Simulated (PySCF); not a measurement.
# C$_{2}$F$_{6}$S (SMILES FC(F)(F)SC(F)(F)F): what the fields show

```tsv
atom	x (Å)	y (Å)	z (Å)
F	-0.9509	1.1675	0.7400
C	-1.3316	0.3652	-0.2451
F	-2.4186	0.8773	-0.8161
F	-1.6501	-0.8066	0.2886
S	-0.0960	0.2294	-1.5734
C	1.3353	-0.3496	-0.6110
F	1.7726	0.5460	0.2636
F	1.0966	-1.4751	0.0491
F	2.2991	-0.5729	-1.5003
```

Geometry: PBE0-D3(BJ)/def2-TZVP.

Method: PySCF, PBE0/pcSseg-2, SCF density, gas phase, non-relativistic.

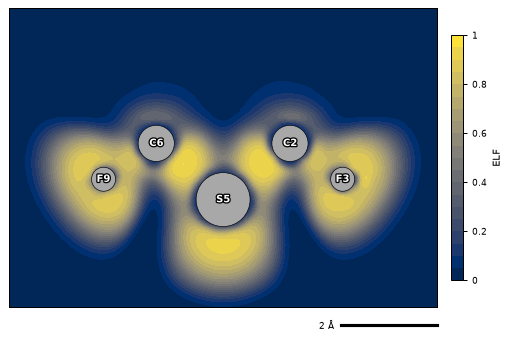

Figure 1. Electron localisation function on the plane of atoms C2, S5 and C6. Grey discs cover the atomic cores.

### What do the fields say about this system?

- The section cuts through C, F and S sites.
- C–F (1.33 Å): the ELF peaks at about 0.85 between the atoms (a shared but strongly polarised pair).
- C–S (1.82 Å): the ELF peaks at about 0.95 between the atoms (a covalent bond).
- The ELF also peaks beside S5, F9 and F3, away from the bonds: lone-pair regions.

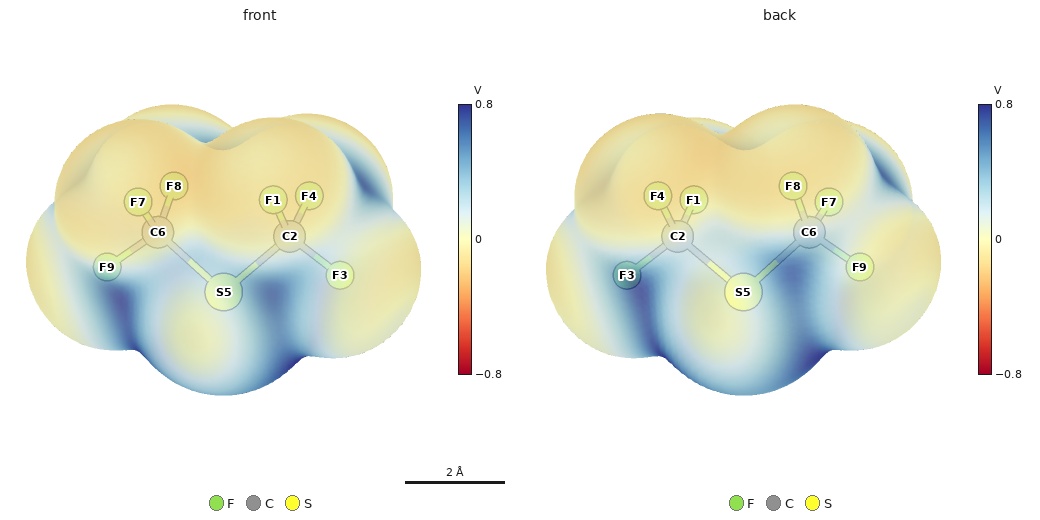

Figure 2. The molecular electrostatic potential painted on the density surface at 0.001 e/bohr³, seen from the front and from behind; red is negative and blue positive.

### Which sites attract a positive test charge, and which a negative one?

A positive charge is drawn to the negative regions and a negative charge to the positive ones. The most negative region (about −0.2 V) lies over F1, F4, F7 and F8, the most positive (about +0.8 V) over C2, S5 and C6.

### How polar is the molecule by this calculation?

Its dipole moment is 0.65 D.

Cost: the PBE0/pcSseg-2 NMR shielding run behind this (9 atoms in its input) took 1.7 min of wall time on 2 threads of Intel Xeon at 2.5 GHz, with a peak memory of 2.3 GiB. The host was shared, so the time is rough.
